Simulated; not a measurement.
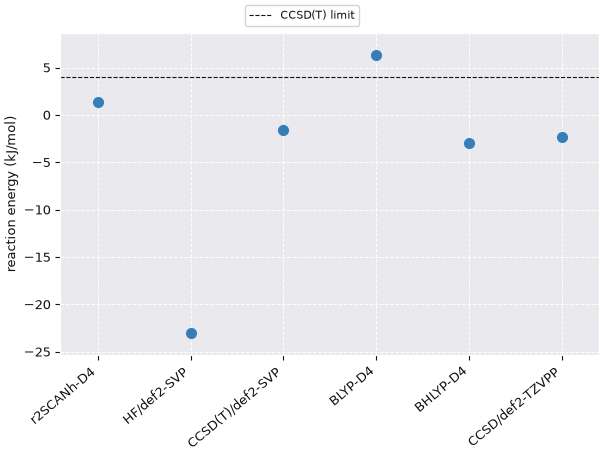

Electronic reaction energy of CH₆ClGeN (C[NH][GeH2][Cl]) + H₂ ([H][H]) → GeH₃Cl ([Cl][GeH3]) + CH₅N (CN) (SMILES in brackets) at several levels (functionals in def2-TZVPP unless a basis is named), isolated molecules at PBE0-D4 triple-zeta geometries, minima by their frequencies, no zero-point or thermal terms. The line is frozen-core CCSD(T) at the basis limit (MP2 extrapolated from triple and quadruple zeta, plus CCSD(T) less MP2 in a smaller set). The distance of HF/def2-SVP, CCSD(T)/def2-SVP and CCSD/def2-TZVPP to the limit includes basis error.

Q: Which level comes closest to the line (CCSD(T) limit), and which misses most?

A: Closest BLYP-D4 (6.3 kJ/mol), against 4.0 kJ/mol; farthest HF/def2-SVP (−23.0 kJ/mol).

Q: What range do the values span, the line included?

A: From −23.0 kJ/mol (HF/def2-SVP) to 6.3 kJ/mol (BLYP-D4).

Note: no scalar relativity up to krypton; outer-core shells are correlated without core-valence functions, which makes the correlated values less sure; one conformer of each flexible molecule.
